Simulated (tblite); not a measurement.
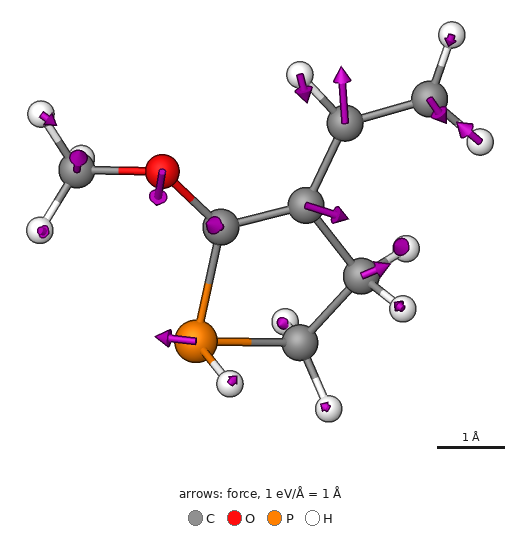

Starting geometry of C₇H₁₁OP with the computed forces as purple arrows. The picture is a ball-and-stick view, seen at a tilt.

These are results of GFN2-xTB geometry optimisation, gas phase (tblite 0.8.0), not measurements. 

> Is this structure relaxed? If not, where do the atoms go?

It isn't relaxed: the largest force vector, on a C atom, is 0.92 eV/Å. The final displacements have little in common with the starting forces (cosine between the two patterns 0.14). An H atom moves most after the best rigid fit: 0.64 Å. By element the largest moves are H 0.64 Å, O 0.47 Å, P 0.34 Å, C 0.29 Å. Among the contacts that change: C–O 1.380 → 1.356 Å, C–O 1.426 → 1.405 Å, C–H 1.094 → 1.077 Å, C–P 1.856 → 1.840 Å. Among the angles between lasting bonds that change: C–C–H 116.6° → 120.0°, C–O–C 113.6° → 116.4°, H–C–H 111.5° → 108.9°. Groups turn about C–O by about 40°. Over 97 geometry steps the energy falls by 15.0 kJ/mol. The run took 0.83 s on 1 thread of Intel(R) Xeon(R) Platinum 8488C, with other jobs on the host.
